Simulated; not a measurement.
**RbHg, from a guessed structure to a relaxed one**

This structure for RbHg is made up. Its elements were placed in a known structure type with a cell scaled to their sizes. What cell does the guess relax to, and how far off was it?

Main program and level: unnamed code; DFT, PBEsol, plane-wave PAW, files of the set soft_1, scalar-relativistic, no spin, cell and ions relaxed at zero pressure; PAW set soft_1.

### Step 1. The starting structure

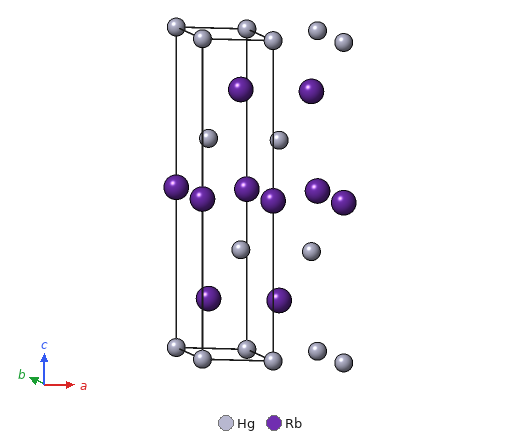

The cell as given, slightly off an axis (mercury light grey, rubidium purple). 2×1×1 cells are drawn. This picture shows the conventional cell, with its axes. Some periodic images of atoms are drawn too.

### Step 2. Relaxation of the guess

The guess takes its coordinates from another compound and its volume from a rule, so the cell and any free coordinates are relaxed together.

input.yaml

```yaml
crystal:
  lattice:
    - [2.197, 1.268438541, 6.678]
    - [-2.197, 1.268438541, 6.678]
    - [0.0, -2.536877083, 6.678]
  atoms:
    - { symbol: Hg, position: [0.0, 0.0, 0.0] }
    - { symbol: Rb, position: [0.5, 0.5, 0.5] }
kpoints:
  mp_grid: { grid: [7, 7, 7] }
scf:
  occupations: { method: fermi_dirac, width: 0.05 }
hamiltonian:
  xc: pbesol
  pseudopotentials: { kind: paw, paw: { folder: soft_1 }, xc_functional: pbe }
relax:
  f_tol: 0.015
  max_steps: 70
  cell: {}
output:
  forces: true
  stress: true
```

Run with:

```console
$ dft run input.yaml --threads 4 --pin off --max-ram 8192MiB --backend cpu --events-out ev --progress --plain --runs-dir out
```

Numbers of over 12 decimals in the logs are rounded to 6 here.

The program printed:

```text
basis.fft_grid_basis auto: the FFT boxes are laid along the combinations [[1, 0, -1], [0, 1, -1], [0, 0, 1]] of the cell's own vectors, 4.394, 4.394 and 7.144 Å long. The dense box has 30×30×48 points. Along the cell's own vectors, as sized, it would have 48×48×48, 2.56 times as many. Of the 12 symmetry operations that the crystal satisfies within crystal.symmetry.tolerance (time reversal apart; of a slab, those that [...]
Engine: dft, x86_64-unknown-linux-gnu
Pseudopotentials: kind: paw
Pseudopotential: Hg, paw, valence charge 20, recommended cutoff 420 eV (normal), soft_1/Hg.paw
Pseudopotential: Rb, paw, valence charge 9, recommended cutoff 420 eV (normal), soft_1/Rb.paw
Functional definition: PBEsol
  exchange = pbesol_x
  correlation = pbesol_c
Crystal: 2 atoms, lattice volume = 111.660 Å³
Basis set: ecut = 420 eV, 2183 PW (Γ), FFT grids on a1−a3, a2−a3, a3, exchange–correlation on 60×60×96 points (8 copies of the dense FFT grid, shifted against one another)
Bands: 19, of which v1, the nominal top of the filled ones, is band 15 counted from 1 (14 counted from 0)
Symmetry: 12 space group operations
Space group: R-3m (ITA 166), of the structure as read, at distance tolerance 4.8e-5 Å
k-points: 44 of 343
Non-local potential: Hg, projectors of the file, l = 0: 3, l = 1: 2, l = 2: 2, l = 3: 1
Non-local potential: Rb, projectors of the file, l = 0: 3, l = 1: 2, l = 2: 2
PAW form: soft (Blöchl's): semilocal exchange-correlation on the pseudo side does not see the compensation charge
PAW frozen core: Hg, regenerated for the run's functional, and the local potential with it (the file was generated under x = pbe(κ = 0.804, μ = 0.219515), c = pbe(β = 0.066725))
PAW frozen core: Rb, regenerated for the run's functional, and the local potential with it (the file was generated under x = pbe(κ = 0.804, μ = 0.219515), c = pbe(β = 0.066725))
PAW one-centre angular grid: Hg, 590 points (default); XC on 64 Gauss nodes
PAW one-centre angular grid: Rb, 110 points (default); XC on 64 Gauss nodes
Initial density: superposition of atomic densities (chi_scale 0.1, normalization cell, long waves kept (reshape's long-wave potential 0.04 eV rms))
Initial wavefunctions: pseudopotential atomic-orbital guess
Functional: x = pbesol(κ = 0.804, μ = 0.123457), c = pbesol(β = 0.046)
SCF iter   1: F=—  HF=-16888.878255 eV  |F-HF|=—  |Δ(HF+E_count)|=         —  Δρ=4.39e-2  dr2=6.17e0  ethr=3.10e-3  ⟨swp⟩=6.2  Hψ=4267  notcnv=0
preconditioner: auto → LDOS  [metal: Δε(μ)=0.107 eV  Ē_g=8.984 eV  σ=0.050 eV  W_gap=0.49  n_scr=22 (ndim 8)  ℏωp=15.3 eV  f_vac=0.042  D(μ)=0.96/eV (n_scr^D=2)  β→1.0]
SCF iter   2: F=—  HF=-16888.364734 eV  |F-HF|=—  |Δ(HF+E_count)|=   5.14e-1  Δρ=5.91e-2  dr2=4.28e0  ethr=3.10e-3  ⟨swp⟩=4.0  Hψ=2593  notcnv=0
preconditioner: auto → Kerker (q_TF=auto, 2.179 Å⁻¹)  [metal: Δε(μ)=0.028 eV  Ē_g=11.714 eV  σ=0.050 eV  W_gap=0.14  n_scr=22 (ndim 8)  ℏωp=15.3 eV  f_vac=0.001  D(μ)=2.06/eV (n_scr^D=14)  β→0.5]
SCF iter   3: F=—  HF=-16886.923092 eV  |F-HF|=—  |Δ(HF+E_count)|=    1.44e0  Δρ=8.58e-3  dr2=3.28e-1  ethr=3.10e-3  ⟨swp⟩=3.2  Hψ=2166  notcnv=0
SCF iter   4: F=—  HF=-16886.815183 eV  |F-HF|=—  |Δ(HF+E_count)|=   1.08e-1  Δρ=3.73e-3  dr2=4.17e-2  ethr=1.13e-3  ⟨swp⟩=3.8  Hψ=1955  notcnv=0
SCF iter   5: F=—  HF=-16886.804696 eV  |F-HF|=—  |Δ(HF+E_count)|=   1.05e-2  Δρ=1.03e-3  dr2=2.48e-3  ethr=1.44e-4  ⟨swp⟩=2.6  Hψ=1507  notcnv=0
SCF iter   6: F=—  HF=-16886.804852 eV  |F-HF|=—  |Δ(HF+E_count)|=   1.55e-4  Δρ=2.83e-4  dr2=1.81e-4  ethr=8.57e-6  ⟨swp⟩=2.2  Hψ=1433  notcnv=0
SCF iter   7: F=—  HF=-16886.804948 eV  |F-HF|=—  |Δ(HF+E_count)|=   9.59e-5  Δρ=8.69e-5  dr2=1.13e-5  ethr=6.23e-7  ⟨swp⟩=2.0  Hψ=1256  notcnv=0
SCF iter   8: F=—  HF=-16886.804953 eV  |F-HF|=—  |Δ(HF+E_count)|=   5.02e-6  Δρ=2.96e-5  dr2=1.16e-6  ethr=3.91e-8  ⟨swp⟩=2.1  Hψ=1188  notcnv=0
SCF iter   9: F=—  HF=-16886.804953 eV  |F-HF|=—  |Δ(HF+E_count)|=   3.85e-7  Δρ=7.95e-6  dr2=1.03e-7  ethr=4.01e-9  ⟨swp⟩=2.0  Hψ=1444  notcnv=0
SCF iter  10: F=-16886.804953 eV  HF=-16886.804953 eV  |F-HF|=4.37e-9  |Δ(HF+E_count)|=   3.50e-8  Δρ=1.67e-6  dr2=6.52e-9  ethr=3.45e-10  ⟨swp⟩=4.5  Hψ=2761  notcnv=0
SCF 1 converged in 10 iterations: F = -16886.804953 eV  dr2 = 6.52e-9
  greatest PAW one-centre occupation: 1.000 electrons in one spin orbital (limit 2), on the Hg atom at site 0 (counted from 0), in its partial waves of l = 0
relax step   1: F+E_penalty+E_count = -16886.80495308 eV  Δ(F+E_penalty+E_count) = +0.000e0 eV  max|allowed force component| = 3.155e-30 eV/Å  Δτ_max = 0.0000 Å  P = -1.071 GPa  Ω = 111.660 Å³  (10 SCF iters, dr2 threshold 1.00e-7 eV, accepted)
Crystal: 2 atoms, lattice volume = 108.018 Å³
Basis set: ecut = 420 eV, 2133 PW (Γ), FFT grids on a1−a3, a2−a3, a3, exchange–correlation on 60×60×96 points (8 copies of the dense FFT grid, shifted against one another)
Initial density: handed on by an earlier stage of this run
Initial wavefunctions: those handed on with the density
iter 1 solved again at ethr=1.19e-5 eV; its pass at ethr=3.10e-3 eV (dr2=3.44e-3 eV) is discarded
SCF iter   1: F=—  HF=-16886.851295 eV  |F-HF|=—  |Δ(HF+E_count)|=         —  Δρ=1.16e-3  dr2=3.44e-3  ethr=1.19e-5  ⟨swp⟩=2.2  Hψ=5477  notcnv=0
preconditioner: auto → LDOS  [metal: Δε(μ)=0.003 eV  Ē_g=10.385 eV  σ=0.050 eV  W_gap=0.02  n_scr=22 (ndim 8)  ℏωp=15.6 eV  f_vac=0.011  D(μ)=2.26/eV (n_scr^D=16)  β→1.0]
SCF iter   2: F=—  HF=-16886.850853 eV  |F-HF|=—  |Δ(HF+E_count)|=   4.42e-4  Δρ=1.48e-3  dr2=2.42e-3  ethr=1.19e-5  ⟨swp⟩=2.0  Hψ=1486  notcnv=0
SCF iter   3: F=—  HF=-16886.850133 eV  |F-HF|=—  |Δ(HF+E_count)|=   7.20e-4  Δρ=2.70e-4  dr2=1.34e-4  ethr=8.34e-6  ⟨swp⟩=2.0  Hψ=1449  notcnv=0
SCF iter   4: F=—  HF=-16886.850104 eV  |F-HF|=—  |Δ(HF+E_count)|=   2.92e-5  Δρ=5.69e-5  dr2=6.61e-6  ethr=4.63e-7  ⟨swp⟩=2.0  Hψ=1296  notcnv=0
SCF iter   5: F=—  HF=-16886.850107 eV  |F-HF|=—  |Δ(HF+E_count)|=   3.13e-6  Δρ=1.80e-5  dr2=5.52e-7  ethr=2.28e-8  ⟨swp⟩=2.0  Hψ=1259  notcnv=0
SCF iter   6: F=-16886.850107 eV  HF=-16886.850107 eV  |F-HF|=3.09e-9  |Δ(HF+E_count)|=   1.90e-7  Δρ=3.57e-6  dr2=3.69e-8  ethr=6.90e-10  ⟨swp⟩=5.0  Hψ=3051  notcnv=0
SCF 2 converged in 6 iterations: F = -16886.850107 eV  dr2 = 3.69e-8
relax step   2: F+E_penalty+E_count = -16886.85010698 eV  Δ(F+E_penalty+E_count) = -4.515e-2 eV  max|allowed force component| = 4.207e-30 eV/Å  Δτ_max = 0.0000 Å  P = -1.099 GPa  Ω = 108.018 Å³  energy of the carried Pulay correction = +2.120e-4 eV  (6 SCF iters, dr2 threshold 2.00e-7 eV, accepted)
Crystal: 2 atoms, lattice volume = 101.251 Å³
[...]
SCF iter   5: F=—  HF=-16886.929245 eV  |F-HF|=—  |Δ(HF+E_count)|=   6.08e-6  Δρ=6.40e-5  dr2=6.62e-6  ethr=1.60e-7  ⟨swp⟩=2.2  Hψ=1463  notcnv=0
SCF iter   6: F=—  HF=-16886.929246 eV  |F-HF|=—  |Δ(HF+E_count)|=   1.50e-6  Δρ=1.76e-5  dr2=1.15e-6  ethr=2.28e-8  ⟨swp⟩=2.4  Hψ=1319  notcnv=0
SCF iter   7: F=-16886.929246 eV  HF=-16886.929246 eV  |F-HF|=3.58e-8  |Δ(HF+E_count)|=   1.20e-7  Δρ=4.71e-6  dr2=1.01e-7  ethr=6.90e-10  ⟨swp⟩=3.4  Hψ=3253  notcnv=0
SCF 3 converged in 7 iterations: F = -16886.929246 eV  dr2 = 1.01e-7
relax step   3: F+E_penalty+E_count = -16886.92924629 eV  Δ(F+E_penalty+E_count) = -7.914e-2 eV  max|allowed force component| = 4.207e-30 eV/Å  Δτ_max = 0.0000 Å  P = -1.045 GPa  Ω = 101.251 Å³  energy of the carried Pulay correction = +6.366e-4 eV  (7 SCF iters, dr2 threshold 2.00e-7 eV, accepted)
[... from here on, the SCF cycles and remarks between the steps are left out ...]
relax step   4: F+E_penalty+E_count = -16886.99834522 eV  Δ(F+E_penalty+E_count) = -6.910e-2 eV  max|allowed force component| = 6.311e-30 eV/Å  Δτ_max = 0.0000 Å  P = -0.796 GPa  Ω = 94.439 Å³  energy of the carried Pulay correction = +1.113e-3 eV  (7 SCF iters, dr2 threshold 2.00e-7 eV, accepted)
relax step   5: F+E_penalty+E_count = -16887.03939100 eV  Δ(F+E_penalty+E_count) = -4.105e-2 eV  max|allowed force component| = 3.155e-30 eV/Å  Δτ_max = 0.0000 Å  P = -0.248 GPa  Ω = 87.642 Å³  energy of the carried Pulay correction = +1.647e-3 eV  (7 SCF iters, dr2 threshold 2.00e-7 eV, accepted)
relax step   6: F+E_penalty+E_count = -16887.04843103 eV  Δ(F+E_penalty+E_count) = -9.040e-3 eV  max|allowed force component| = 2.104e-30 eV/Å  Δτ_max = 0.0000 Å  P = -0.089 GPa  Ω = 87.607 Å³  energy of the carried Pulay correction = +1.661e-3 eV  (6 SCF iters, dr2 threshold 2.00e-7 eV, accepted)
relax step   7: F+E_penalty+E_count = -16887.05642735 eV  Δ(F+E_penalty+E_count) = -7.996e-3 eV  max|allowed force component| = 1.052e-29 eV/Å  Δτ_max = 0.0000 Å  P = +0.094 GPa  Ω = 88.166 Å³  energy of the carried Pulay correction = +1.633e-3 eV  (7 SCF iters, dr2 threshold 2.00e-7 eV, accepted)
relax step   8: F+E_penalty+E_count = -16887.06144747 eV  Δ(F+E_penalty+E_count) = -5.020e-3 eV  max|allowed force component| = 6.574e-32 eV/Å  Δτ_max = 0.0000 Å  P = +0.128 GPa  Ω = 89.794 Å³  energy of the carried Pulay correction = +1.521e-3 eV  (7 SCF iters, dr2 threshold 4.75e-8 eV, accepted)
relax step   9: F+E_penalty+E_count = -16887.06153243 eV  Δ(F+E_penalty+E_count) = -8.495e-5 eV  max|allowed force component| = 8.415e-30 eV/Å  Δτ_max = 0.0000 Å  P = +0.047 GPa  Ω = 91.651 Å³  energy of the carried Pulay correction = +1.392e-3 eV  (6 SCF iters, dr2 threshold 4.94e-8 eV, accepted)
relax step  10: F+E_penalty+E_count = -16887.06209877 eV  Δ(F+E_penalty+E_count) = -5.663e-4 eV  max|allowed force component| = 6.278e-30 eV/Å  Δτ_max = 0.0000 Å  P = -0.026 GPa  Ω = 92.250 Å³  energy of the carried Pulay correction = +1.343e-3 eV  (6 SCF iters, dr2 threshold 2.69e-8 eV, accepted)
relax step  11: F+E_penalty+E_count = -16887.06231695 eV  Δ(F+E_penalty+E_count) = -2.182e-4 eV  max|allowed force component| = 3.879e-30 eV/Å  Δτ_max = 0.0000 Å  P = -0.008 GPa  Ω = 91.748 Å³  energy of the carried Pulay correction = +1.376e-3 eV  (8 SCF iters, accepted)
Basis set: ecut = 420 eV, 1761 PW (Γ), FFT grids on a1−a3, a2−a3, a3, exchange–correlation on 72×72×72 points (8 copies of the dense FFT grid, shifted against one another)
Initial wavefunctions: pseudopotential atomic-orbital guess (no wavefunctions were taken with the density)
iter 1 solved again at ethr=4.37e-8 eV; its pass at ethr=3.10e-3 eV (dr2=1.27e-5 eV) is discarded
SCF iter   1: F=—  HF=-16887.060350 eV  |F-HF|=—  |Δ(HF+E_count)|=         —  Δρ=4.13e-4  dr2=7.58e-6  ethr=4.37e-8  ⟨swp⟩=4.8  Hψ=7154  notcnv=0
preconditioner: auto → LDOS  [metal: Δε(μ)=0.016 eV  Ē_g=10.962 eV  σ=0.050 eV  W_gap=0.08  n_scr=14 (ndim 8)  ℏωp=16.9 eV  f_vac=0.041  D(μ)=2.15/eV (n_scr^D=14)  β→1.0]
SCF iter   2: F=—  HF=-16887.062353 eV  |F-HF|=—  |Δ(HF+E_count)|=   2.00e-3  Δρ=4.21e-5  dr2=2.68e-6  ethr=2.62e-8  ⟨swp⟩=2.2  Hψ=1276  notcnv=0
SCF iter   3: F=—  HF=-16887.062347 eV  |F-HF|=—  |Δ(HF+E_count)|=   5.96e-6  Δρ=2.87e-5  dr2=7.89e-7  ethr=9.24e-9  ⟨swp⟩=2.1  Hψ=1432  notcnv=0
SCF iter   4: F=—  HF=-16887.062347 eV  |F-HF|=—  |Δ(HF+E_count)|=   1.40e-7  Δρ=1.31e-5  dr2=1.90e-7  ethr=2.72e-9  ⟨swp⟩=2.0  Hψ=1421  notcnv=0
SCF iter   5: F=—  HF=-16887.062348 eV  |F-HF|=—  |Δ(HF+E_count)|=   7.47e-7  Δρ=1.76e-6  dr2=3.86e-9  ethr=6.56e-10  ⟨swp⟩=2.0  Hψ=1075  notcnv=0
SCF iter   6: F=—  HF=-16887.062348 eV  |F-HF|=—  |Δ(HF+E_count)|=   1.41e-8  Δρ=3.43e-7  dr2=2.38e-10  ethr=1.33e-11  ⟨swp⟩=2.0  Hψ=1250  notcnv=0
SCF iter   7: F=—  HF=-16887.062348 eV  |F-HF|=—  |Δ(HF+E_count)|=  1.13e-10  Δρ=1.35e-7  dr2=3.63e-11  ethr=1.00e-12  ⟨swp⟩=2.5  Hψ=1304  notcnv=0
SCF iter   8: F=-16887.062348 eV  HF=-16887.062348 eV  |F-HF|=3.64e-12  |Δ(HF+E_count)|=    0.00e0  Δρ=4.15e-8  dr2=1.79e-12  ethr=1.00e-12  ⟨swp⟩=6.1  Hψ=3814  notcnv=0
SCF 12 converged in 8 iterations: F = -16887.062348 eV  dr2 = 1.79e-12
relax step  12: F+E_penalty+E_count = -16887.06234790 eV  Δ(F+E_penalty+E_count) = -3.095e-5 eV  max|allowed force component| = 1.335e-31 eV/Å  Δτ_max = 0.0000 Å  P = -0.005 GPa  Ω = 91.748 Å³  stress off target by 2.46e-2 GPa  SCF on the basis re-selected at this cell (its energy is not comparable with the rows above)  (8 SCF iters)
basis re-selected at this cell: Δ(F+E_penalty+E_count) = -3.095e-5 eV, ΔP = +0.003 GPa vs the last step (what re-selecting the basis moved, of the pressure what is left beyond the Pulay correction that the steps carried, after the strain that the cell walked since its last selection, with what the two solves' SCF thresholds leave and, on support functions, any second-order correction that the steps lacked; it is no measure of the basis error at this ecutwfc). The dense FFT grid was sized anew with the basis: this SCF ran on 36×36×36 points, the steps before it on 30×30×48, so part of this shift can come from that change (see relax.cell in the input reference). [rest of the remark cut]
SCF converged after 8 iterations
Free energy (F): -16887.062348 eV
Harris-Foulkes:  -16887.062348 eV  (|F-HF|=3.64e-12)
Internal energy: -16887.044935 eV  (E = F + TS)
E sigma→0 (E₀):  -16887.053641 eV
Entropy (-TS):   -0.017413 eV (-8.707 meV/atom)
Fermi energy:    5.888233 eV
--- Per-component energies (eV) ---
  E_band       = -654.637150
  E_kinetic    = 756.583984
  E_local      = -4366.712238  (includes V_loc(G=0)·N_el)
  E_nonlocal   = 276.229582
  E_hartree    = 1778.653030
  E_xc         = -330.439332
  E_vxc        = -375.849463  (∫ρ·V_xc dr)
  E_paw        = -12387.926552  (= ΣΔE_a)
  E_vpaw       = -502.195466  (= ΣTr[D̂ρ^β])
  E_aug_tail   = 0.000420  (compensation charges beyond the density's cutoff)
  E_ewald      = -2613.886210
  E_core_change = 0.452381  (= ΣΔE_core)
  E_smearing   = -0.017413  (= −TS)
  E_closure    = 0.000000  (closes the sum)
  Σ components = -16887.062348   (vs F -16887.062348, Δ=0.00e0)
--- Forces (eV/Å), atoms counted from 1 ---
  atom   1  Hg     0.00000000     0.00000000    -0.00000000
  atom   2  Rb     0.00000000    -0.00000000    -0.00000000
  max |Σ_I F_I| component: 2.10e-30 eV/Å
--- Stress (GPa, compression-positive) ---
        0.005133      -0.000000      -0.000000
       -0.000000       0.005133       0.000000
        0.000000       0.000000      -0.024564
  P = ⅓ Tr σ = -0.0048 GPa (-0.048 kbar)
--- Relaxed structure (11 steps of the walk, 11 accepted, 1 SCFs on fresh bases) ---
  F+E_penalty+E_count = -16887.06234790 eV   max|allowed force component| = 1.335e-31 eV/Å   (the final SCF, on the basis selected at the relaxed cell)
  cell:  # Å, volume = 91.7477 Å³
    - [2.395909, 1.383279, 4.613854]
    - [-2.395909, 1.383279, 4.613854]
    - [0, -2.766558, 4.613854]
  atoms:
    - { symbol: Hg, position: [0, 0, 0] }
    - { symbol: Rb, position: [0.5, 0.5, 0.5] }
```

It took 13 s on 4 threads of Intel Xeon 6975P-C (Granite Rapids), shared host; peak memory 0.59 GiB; 27 s of CPU time.

Relaxation path:

```csv
step,energy less that of the first step (eV),largest force component (eV/Å),pressure (GPa),volume (Å³)
1,0.0000,0.0000,-1.07,111.66
2,-0.0452,0.0000,-1.10,108.02
3,-0.1243,0.0000,-1.04,101.25
4,-0.1934,0.0000,-0.80,94.44
5,-0.2344,0.0000,-0.25,87.64
6,-0.2435,0.0000,-0.09,87.61
7,-0.2515,0.0000,0.09,88.17
8,-0.2565,0.0000,0.13,89.79
9,-0.2566,0.0000,0.05,91.65
10,-0.2571,0.0000,-0.03,92.25
11,-0.2574,0.0000,-0.01,91.75
12*,-0.2574,0.0000,0.00,91.75
```

Relaxation steps marked * repeat the geometry before them on a plane-wave basis chosen anew for their cell, so energy and pressure can jump there.

The run keeps the 12 symmetry operations that it works with, so distortions that break them were not tested.

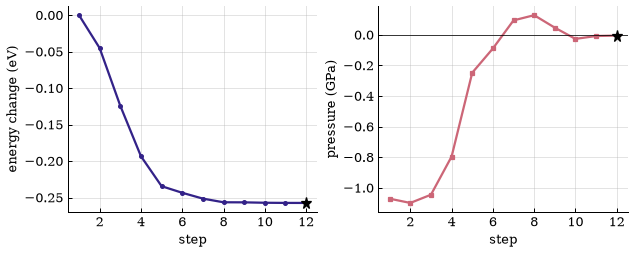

Energy and pressure along the relaxation. Stars mark steps on a basis chosen anew.

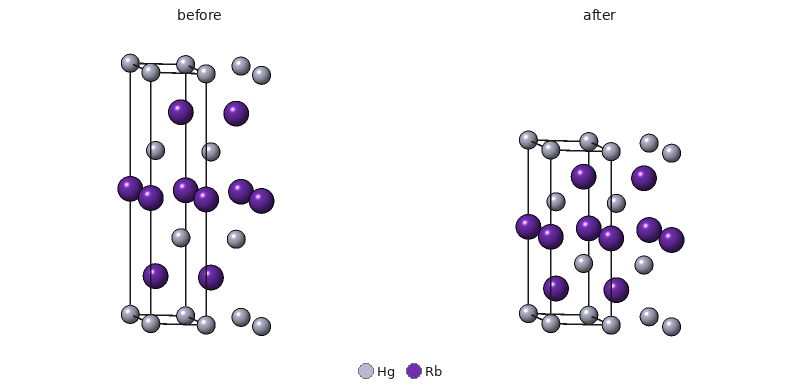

The structure before and after the relaxation, drawn at the same scale.

```csv
cell as run,before,after,change
a (Å),7.144,5.380,-24.7 %
b (Å),7.144,5.380,-24.7 %
c (Å),7.144,5.380,-24.7 %
α (°),35.82,52.89,+47.7 %
β (°),35.82,52.89,+47.7 %
γ (°),35.82,52.89,+47.7 %
volume (Å³/atom),55.83,45.87,-17.8 %
```

The relaxed structure:

```cif
data_structure
_symmetry_space_group_name_H-M 'P 1'
_symmetry_Int_Tables_number 1
_cell_length_a 5.3797
_cell_length_b 5.3797
_cell_length_c 5.3797
_cell_angle_alpha 52.893
_cell_angle_beta 52.893
_cell_angle_gamma 52.893
_cell_volume 91.75
loop_
_atom_site_label
_atom_site_type_symbol
_atom_site_fract_x
_atom_site_fract_y
_atom_site_fract_z
_atom_site_occupancy
Hg1 Hg 0.00000 0.00000 0.00000 1
Rb2 Rb 0.50000 0.50000 0.50000 1
```

Numbers from this step:

| Quantity | Value |
| --- | --- |
| free energy | -16887.0623 eV |
| energy at zero smearing | -16887.0536 eV |
| smearing term TS | 0.01741 eV |
| Fermi energy | 5.888 eV |
| electrons | 29 |
| symmetry operations | 12 |
| pressure | -0.004766 GPa |

The shortest distance of each pair, which need not be the same contact before and after:

```csv
pair,guess (Å),relaxed (Å)
Hg–Rb,4.193,3.602
Hg–Hg,4.394,4.792
Rb–Rb,4.394,4.792
```

The relaxation ends with a pressure of 0.00 GPa.

### Step 3. Results

* space group, relaxed: R-3m
* conventional cell: a = 4.792, b = 4.792, c = 13.842 Å; α = 90.0°, β = 90.0°, γ = 120.0°
* volume per atom: 45.87 Å³ (guess 55.83)

RbHg relaxes to R-3m with a = 4.792, b = 4.792 and c = 13.842 Å. The guessed volume was 22 % too large. The space group R-3m was held in the relaxation, so the end point is a stationary structure within it and may be a saddle against distortions or other arrangements. Mesh and cutoff weren't tested. A vector of the cell changed its length by 25 %, so the starting arrangement is largely lost and the mesh was laid for another shape. Spin-orbit coupling is left out, which can matter for elements this heavy. No dispersion term is used, so weakly bound directions may come out too long. Nothing here tests whether the compound is stable against decomposition.

[Logs are printed without paths, hosts, clocks, repeated set-up lines and the standing remarks that a program may print on its own settings, such as how far it seeks lower states.]

[Hosts, paths, dates, database ids (printed as entryN), source tags and the programs' standing remarks are cut or masked in the printed files.]
